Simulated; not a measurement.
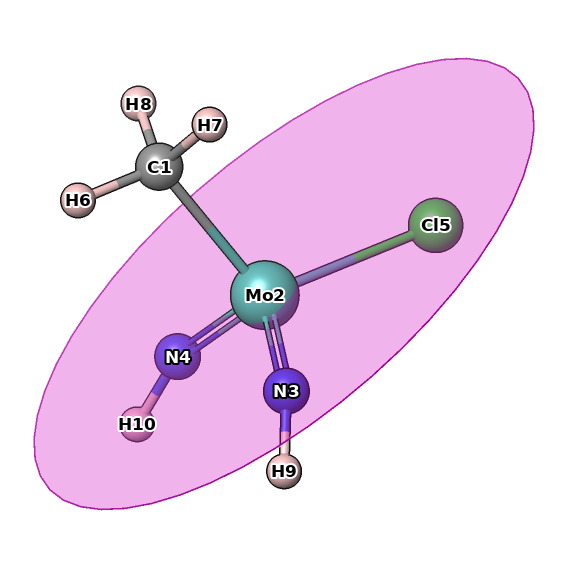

A disc through the centre of mass is drawn in. Distant atoms are faded towards the background colour. Charge 0, singlet. The geometry was computed by an optimisation with PBE-D4/def2-SVP. No frequency run is at hand to confirm it as a minimum.

Q: Is the plane of the disc a mirror plane of the structure?

A: No. The point group is Cs, with 1 mirror plane, and this plane isn't one of its mirror planes.

The run behind this (10 atoms in its input) took 9.5 s of wall time on 4 threads of Intel Xeon 6975P-C. The host was shared, so the time is rough. The program was a development build.
